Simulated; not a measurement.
**Run report: LiC$_{6}$, band-structure calculation**

LiC$_{6}$ (14 atoms in the cell), computed with DFT PBE+D3(BJ), scalar-relativistic, plane waves, PAW, no spin polarisation.

The structure was made by a generator, so it may or may not be a known phase. Figures and captions count atoms from 1; the log counts them from 0 in places.

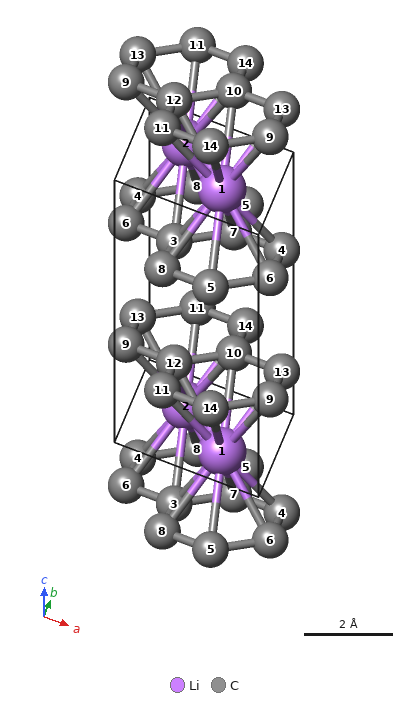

**Figure 1.** The structure as given in the input (ball-and-stick view of the cell of the calculation, seen at an oblique angle; bonded neighbours outside the cell are drawn too; atoms are numbered from 1 in the order of the input). An atom can appear more than once, as a periodic image.

**Input file**
```yaml
crystal:
  lattice:
    - [4.317716683, 0.0, 0.0]
    - [-2.1588583415, 3.7392523338, 0.0]
    - [0.0, 0.0, 6.6568592648]
  atoms:
    - { symbol: Li, position: [0.6666666667, 0.3333333333, 0.0] }
    - { symbol: Li, position: [0.3333333333, 0.6666666667, 0.0] }
    - { symbol: C, position: [0.3332613883, 0.3332613883, 0.7312134174] }
    - { symbol: C, position: [0.0, 0.6667386117, 0.7312134174] }
    - { symbol: C, position: [0.6667386117, 0.0, 0.7312134174] }
    - { symbol: C, position: [0.0, 0.3332613883, 0.7312134174] }
    - { symbol: C, position: [0.6667386117, 0.6667386117, 0.7312134174] }
    - { symbol: C, position: [0.3332613883, 0.0, 0.7312134174] }
    - { symbol: C, position: [0.0, 0.3332613883, 0.2687865826] }
    - { symbol: C, position: [0.6667386117, 0.6667386117, 0.2687865826] }
    - { symbol: C, position: [0.3332613883, 0.0, 0.2687865826] }
    - { symbol: C, position: [0.3332613883, 0.3332613883, 0.2687865826] }
    - { symbol: C, position: [0.0, 0.6667386117, 0.2687865826] }
    - { symbol: C, position: [0.6667386117, 0.0, 0.2687865826] }
basis:
  ecutwfc: 420
kpoints:
  mp_grid: { grid: [12, 12, 6] }
  band_path:
    path:
      - [[0.0, 0.0, 0.0], [0.5, 0.0, 0.0], [0.33333333, 0.33333333, 0.0], [0.0, 0.0, 0.0], [0.0, 0.0, 0.5], [0.5, 0.0, 0.5], [0.33333333, 0.33333333, 0.5], [0.0, 0.0, 0.5]]
      - [[0.5, 0.0, 0.5], [0.5, 0.0, 0.0]]
      - [[0.33333333, 0.33333333, 0.5], [0.33333333, 0.33333333, 0.0]]
    npoints: 10
hamiltonian:
  xc: pbe
  dispersion: d3bj
scf:
  occupations: { method: gaussian, width: 0.1 }
  n_extra_bands: 35
output:
  forces: true
  stress: true
  eigenvalues: true
  populations: true
  dos: { projected: true, de: 0.02, nscf_kmesh: { grid: [15, 15, 8] } }
  bader: false
  write_density: true
  write_potential: true
  elf: true
  volumetric_format: npy
```

Machine: 1 thread of Arm Neoverse N1, 54 GiB of memory available, shared host.

Launched with:
```bash
dft run input.yaml --threads 1 --pin off --max-ram 2560MiB --backend cpu --events-out ev --progress --plain --runs-dir out
```

**Log**
```
scf.n_extra_bands = 35 over 27 filled bands (N_el = 54.0): the run solves 62 bands
Engine: dft, aarch64-unknown-linux-gnu
Pseudopotentials: kind: paw
Pseudopotential: Li, paw, valence charge 3, recommended cutoff 420 eV (normal), Li.paw
Pseudopotential: C, paw, valence charge 4, recommended cutoff 420 eV (normal), C.paw
Functional definition: PBE
  parameter kappa = 0.804
  parameter beta = 0.06672455060314922
  exchange = pbe_x(kappa = kappa, mu = beta*pi^2/3)
  correlation = pbe_c(beta = beta)
Crystal: 14 atoms, lattice volume = 107.475 Å³
Basis set: ecut = 420 eV, 2105 PW (Γ), exchange–correlation on 60×60×90 points (8 copies of the dense FFT grid, shifted against one another)
Bands: 62, of which v1, the nominal top of the filled ones, is band 27 counted from 1 (26 counted from 0)
Symmetry: 24 space group operations
Space group: P6/mmm (ITA 191), of the structure as read, at distance tolerance 4.8e-5 Å
k-points: 76 of 864
Non-local potential: Li, projectors of the file, l = 0: 3, l = 1: 2, l = 2: 1
Non-local potential: C, projectors of the file, l = 0: 2, l = 1: 2, l = 2: 1
PAW form: soft (Blöchl's): semilocal exchange-correlation on the pseudo side does not see the compensation charge
PAW one-centre angular grid: Li, 110 points (default); XC on 64 Gauss nodes
PAW one-centre angular grid: C, 110 points (default); XC on 64 Gauss nodes
Initial density: superposition of atomic densities (neutral atoms: chi_scale 0, normalization atom), corrected by the library's trained network
Initial wavefunctions: pseudopotential atomic-orbital guess
Functional: x = pbe(κ = 0.804, μ = 0.2195149727645171), c = pbe(β = 0.06672455060314922)
SCF iter   1: F=—  HF=-3422.365231 eV  |F-HF|=—  |Δ(HF+E_count)|=         —  Δρ=5.17e-3  dr2=6.42e-2  ethr=1.77e-3  ⟨swp⟩=5.3  Hψ=21181  notcnv=0  defer=669
preconditioner: auto → Kerker (q_TF=auto, 2.433 Å⁻¹)  [metal: Δε(μ)=0.042 eV  Ē_g=19.989 eV  σ=0.100 eV  W_gap=0.23  n_scr=22 (ndim 8)  ℏωp=25.3 eV  f_vac=0.007  D(μ)=1.55/eV (n_scr^D=2)]
SCF iter   2: F=—  HF=-3422.359484 eV  |F-HF|=—  |Δ(HF+E_count)|=   5.75e-3  Δρ=3.08e-3  dr2=3.06e-2  ethr=1.19e-4  ⟨swp⟩=1.0  Hψ=5472  notcnv=0  defer=822
SCF iter   3: F=—  HF=-3422.355028 eV  |F-HF|=—  |Δ(HF+E_count)|=   4.46e-3  Δρ=8.37e-4  dr2=2.34e-3  ethr=5.67e-5  ⟨swp⟩=2.0  Hψ=3707  notcnv=0  defer=822
SCF iter   4: F=—  HF=-3422.354998 eV  |F-HF|=—  |Δ(HF+E_count)|=   2.95e-5  Δρ=2.22e-4  dr2=1.02e-4  ethr=4.33e-6  ⟨swp⟩=2.2  Hψ=3817  notcnv=0  defer=822
SCF iter   5: F=—  HF=-3422.355023 eV  |F-HF|=—  |Δ(HF+E_count)|=   2.49e-5  Δρ=8.16e-5  dr2=1.69e-5  ethr=1.89e-7  ⟨swp⟩=2.0  Hψ=3690  notcnv=0  defer=822
SCF iter   6: F=—  HF=-3422.355192 eV  |F-HF|=—  |Δ(HF+E_count)|=   1.69e-4  Δρ=1.91e-5  dr2=5.67e-7  ethr=3.13e-8  ⟨swp⟩=2.3  Hψ=4246  notcnv=0  defer=822
SCF iter   7: F=-3422.355193 eV  HF=-3422.355193 eV  |F-HF|=1.83e-8  |Δ(HF+E_count)|=   3.95e-7  Δρ=5.30e-6  dr2=5.59e-8  ethr=1.85e-10  ⟨swp⟩=19.6  Hψ=38702  notcnv=0
SCF 1 converged in 7 iterations: F = -3422.355193 eV  dr2 = 5.59e-8
  greatest PAW one-centre occupation: 1.000 electrons in one spin orbital (limit 2), on the Li atom at site 1 (counted from 0), in its partial waves of l = 0
NSCF: frozen V_eff on 93 k-points
NSCF: frozen V_eff on 135 k-points
SCF converged after 7 iterations
Free energy (F): -3422.355193 eV
Harris-Foulkes:  -3422.355193 eV  (|F-HF|=1.83e-8)
Internal energy: -3422.347337 eV  (E = F + TS)
E sigma→0 (E₀):  -3422.351265 eV
Entropy (-TS):   -0.007855 eV (-0.561 meV/atom)
Fermi energy:    9.600082 eV
--- Per-component energies (eV) ---
  E_band       = -176.316263
  E_kinetic    = 1146.303752
  E_local      = -1727.919128  (includes V_loc(G=0)·N_el)
  E_nonlocal   = 258.540396
  E_hartree    = 500.946342
  E_xc         = -602.476679
  E_vxc        = -747.941223  (∫ρ·V_xc dr)
  E_paw        = -1234.232705  (= ΣΔE_a)
  E_vpaw       = -107.187453  (= ΣTr[D̂ρ^β])
  E_aug_tail   = 0.000103  (compensation charges beyond the density's cutoff)
  E_ewald      = -1761.223200
  E_disp       = -2.286218  (pairwise vdW)
  E_smearing   = -0.007855  (= −TS)
  E_closure    = -0.000000  (closes the sum)
  Σ components = -3422.355193   (vs F -3422.355193, Δ=0.00e0)
--- Forces (eV/Å), atoms counted from 1 ---
  atom   1  Li     0.00000000    -0.00000000     0.00000000
  atom   2  Li    -0.00000000     0.00000000    -0.00000000
  atom   3  C     -0.00040797    -0.00070663     0.00011184
  atom   4  C     -0.00040797     0.00070663     0.00011184
  atom   5  C      0.00081594     0.00000000     0.00011184
  atom   6  C      0.00040797    -0.00070663     0.00011184
  atom   7  C      0.00040797     0.00070663     0.00011184
  atom   8  C     -0.00081594    -0.00000000     0.00011184
  atom   9  C      0.00040797    -0.00070663    -0.00011184
  atom  10  C      0.00040797     0.00070663    -0.00011184
  atom  11  C     -0.00081594     0.00000000    -0.00011184
  atom  12  C     -0.00040797    -0.00070663    -0.00011184
  atom  13  C     -0.00040797     0.00070663    -0.00011184
  atom  14  C      0.00081594     0.00000000    -0.00011184
  max |Σ_I F_I| component: 2.79e-17 eV/Å
--- Stress (GPa, compression-positive) ---
       -0.024558      -0.000000       0.000000
       -0.000000      -0.024558       0.000000
        0.000000       0.000000      -0.008083
  P = ⅓ Tr σ = -0.0191 GPa (-0.191 kbar)
--- Band table (eV; the first three rows and the last of 76) ---
  k-point 0: bands = ["-38.2091", "-38.1275", "-11.2178", "-10.9224", "-4.4846", "-4.4846", "-4.3075", "-4.3075", "-4.1894", "-4.1894", "-4.0381", "-4.0381", "-2.2244", "-2.1715", "-2.0791", "-1.9436", "-0.4206", "1.6033", "5.2943", "5.2943", "5.3564", "5.3564", "6.6390", "6.6390", "7.1080", "7.1080", "8.7629", "8.7629", "8.9428", "8.9428", "11.7666", "16.1998", "16.1998", "16.4307", "16.4307", "16.5477", "16.5477", "17.0412", "17.5359", "18.1557", "18.2463", "18.2463", "18.8535", "19.2894", "19.5028", "19.6618", "19.8460", "20.5796", "21.3181", "22.0406", "22.5937", "22.5937", "22.6759", "22.6759", "22.9106", "22.9106", "23.3646", "23.3646", "23.7780", "25.3369", "25.5072", "28.1755"]
  k-point 1: bands = ["-38.2091", "-38.1275", "-11.2080", "-10.9339", "-4.4663", "-4.4663", "-4.2919", "-4.2919", "-4.2102", "-4.2102", "-4.0555", "-4.0555", "-2.2503", "-2.1451", "-2.0785", "-1.9457", "-0.3229", "1.4555", "5.2977", "5.2977", "5.3533", "5.3533", "6.7528", "6.7528", "7.2110", "7.2110", "8.5814", "8.5814", "8.7924", "8.7924", "12.0748", "16.2179", "16.2179", "16.4166", "16.4166", "16.7657", "16.7657", "17.0769", "17.2474", "18.4691", "18.4691", "18.4820", "18.5643", "18.8690", "19.2570", "19.6721", "19.8679", "20.5749", "21.5488", "21.8720", "22.2921", "22.2921", "22.3366", "22.3366", "23.1249", "23.1249", "23.4424", "23.4424", "24.4005", "25.3509", "25.5299", "27.9651"]
  k-point 2: bands = ["-38.2091", "-38.1275", "-11.1854", "-10.9598", "-4.4158", "-4.4158", "-4.2655", "-4.2655", "-4.2507", "-4.2507", "-4.1005", "-4.1005", "-2.2803", "-2.1140", "-2.0777", "-1.9491", "-0.0661", "1.1012", "5.3062", "5.3062", "5.3454", "5.3454", "7.0732", "7.0732", "7.5008", "7.5008", "8.1332", "8.1332", "8.4112", "8.4112", "12.8604", "16.2627", "16.2627", "16.3763", "16.3763", "16.5655", "16.9440", "17.2397", "17.2397", "17.8545", "18.9073", "19.0024", "19.0024", "19.0078", "19.1716", "19.1889", "19.9081", "20.5651", "21.4770", "21.7429", "21.7429", "21.7844", "21.7844", "21.9580", "23.2839", "23.2839", "23.5399", "23.5399", "25.2724", "25.3760", "25.6731", "27.6185"]
  k-point 75: bands = ["-38.1682", "-38.1682", "-8.6658", "-8.6658", "-8.4979", "-8.4979", "-8.4698", "-8.3805", "-1.3276", "-1.3031", "-1.3031", "-1.2939", "-1.2163", "-1.2163", "2.5660", "2.5873", "2.6064", "2.6064", "2.6367", "2.6367", "3.0573", "3.0573", "3.2969", "3.3634", "3.5665", "3.5665", "12.4969", "12.5679", "12.5679", "12.6080", "12.8711", "12.8711", "14.3913", "15.0897", "15.0897", "15.3032", "15.3032", "15.5228", "15.7610", "16.2029", "16.2029", "18.6049", "18.6049", "19.1860", "20.8820", "22.2145", "22.2145", "22.6457", "22.6457", "23.1841", "23.6341", "23.6341", "23.6486", "23.9851", "24.0949", "24.0949", "24.1099", "24.1099", "24.7488", "25.7328", "25.7328", "25.8940"]
--- Löwdin populations: 14 sites ---
  site symbol       q [e]
     0     Li      2.1656
     1     Li      2.1656
     2      C      4.1005
     3      C      4.1005
     4      C      4.1005
     5      C      4.1005
     6      C      4.1005
     7      C      4.1005
     8      C      4.1005
     9      C      4.1005
    10      C      4.1005
    11      C      4.1005
    12      C      4.1005
    13      C      4.1005
  spilling = 0.008563 (of n_electrons = 54.000000)
```

**File populations.tsv**
```
# site	symbol	l	j	q
# orbitals = lowdin
# n_electrons = 54.000000
# spilling = 0.008563
0	Li	0_1S	-	1.947030
0	Li	0_2S	-	0.218610
1	Li	0_1S	-	1.947030
1	Li	0_2S	-	0.218610
2	C	0_2S	-	0.911175
2	C	1_2P	-	3.189351
3	C	0_2S	-	0.911175
3	C	1_2P	-	3.189351
4	C	0_2S	-	0.911175
4	C	1_2P	-	3.189351
5	C	0_2S	-	0.911175
5	C	1_2P	-	3.189351
6	C	0_2S	-	0.911175
6	C	1_2P	-	3.189351
7	C	0_2S	-	0.911175
7	C	1_2P	-	3.189351
8	C	0_2S	-	0.911175
8	C	1_2P	-	3.189351
9	C	0_2S	-	0.911175
9	C	1_2P	-	3.189351
10	C	0_2S	-	0.911175
10	C	1_2P	-	3.189351
11	C	0_2S	-	0.911175
11	C	1_2P	-	3.189351
12	C	0_2S	-	0.911175
12	C	1_2P	-	3.189351
13	C	0_2S	-	0.911175
13	C	1_2P	-	3.189351
```

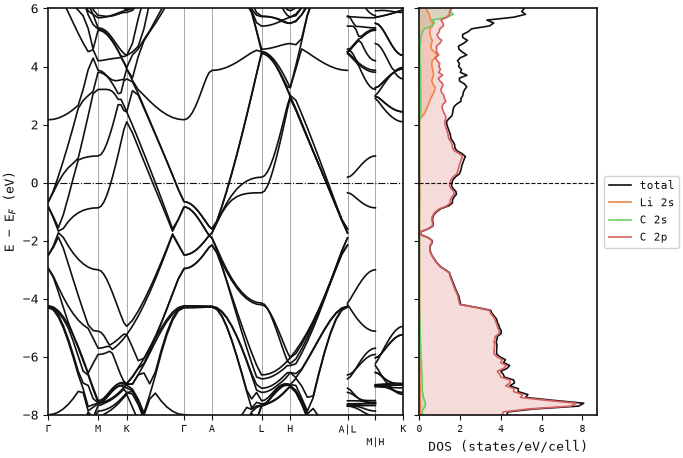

**Figure 2.** Band structure along Γ–M–K–Γ–A–L–H–A|L–M|H–K and density of states (projected on Löwdin-orthogonalised atomic shells), with energies from the Fermi level. Bands cross the Fermi level: a metal at this level of theory.

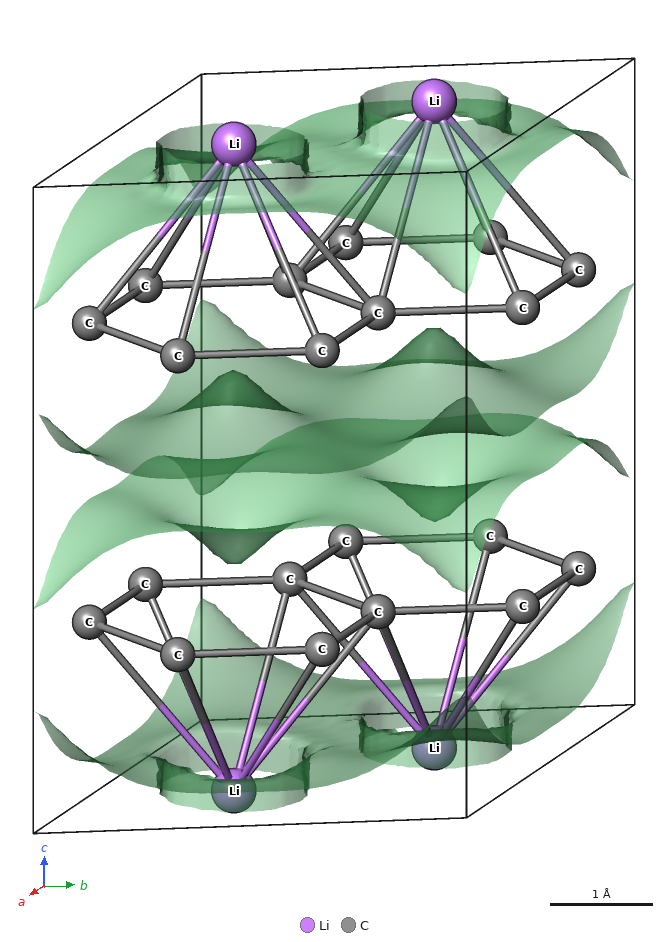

**Figure 3.** Isosurface of the valence pseudo-density at 0.1 e/Å³ (green), seen at an oblique angle. Sticks mark near contacts. The outline is the cell set on symmetry axes. At this value the density is joined into sheets; it holds about 95 % of the electrons treated as valence (semicore included). On the grid the lowest density along these lines, outside the cores, is 1.9 e/Å³ (C–C, 1.44 Å) and 0.15 e/Å³ (Li–C, 2.30 Å). The fields are those of the smooth PAW valence density.

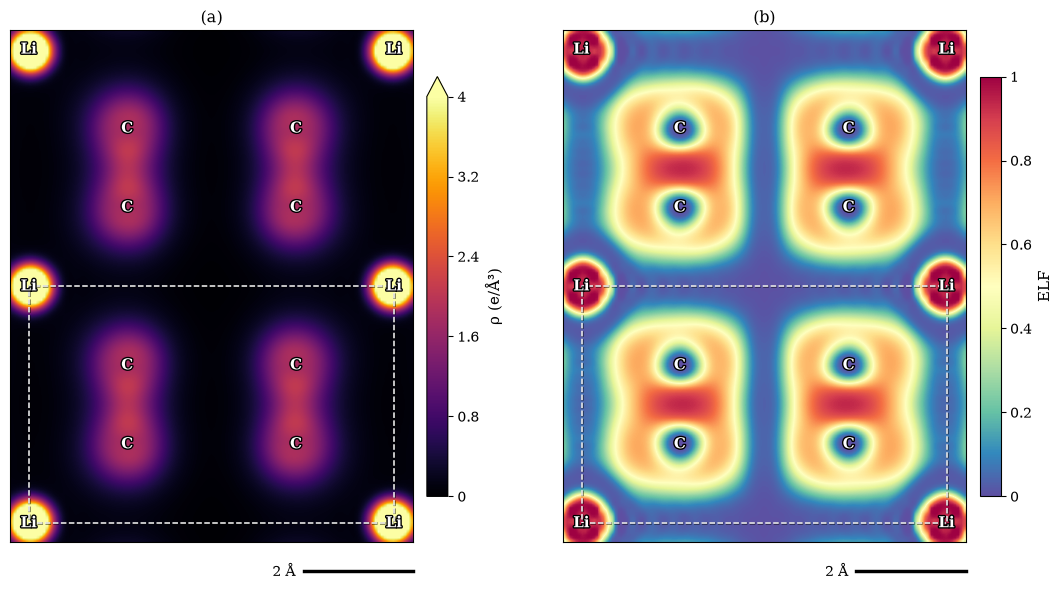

**Figure 4.** (a) valence pseudo-density; (b) ELF on the (11̄0) plane of the conventional cell. Li–C (2.30 Å): ρ is about 0.23 e/Å³ halfway; the ELF is about 0.35 at the midpoint; no shared pair; the contact is polar. Away from the nuclei the density in this plane falls to 0.02 e/Å³ at its lowest. The strong features right at Li lie inside the PAW spheres (semicore, d or f shells) and say nothing about bonding.

**Key numbers**

| quantity | value |
| --- | --- |
| outcome | converged |
| space group (tolerance 0.01 Å) | P6/mmm (191) |
| electrons treated | 54 |
| free energy | −3422.3552 eV |
| Fermi energy | 9.600 eV |
| gap on the k-point mesh | none (metallic) |
| pressure | −0.02 GPa |
| largest force (length of the vector) | 0.001 eV/Å |
| wall time | 3.2 min |
| peak memory | 0.75 GiB |
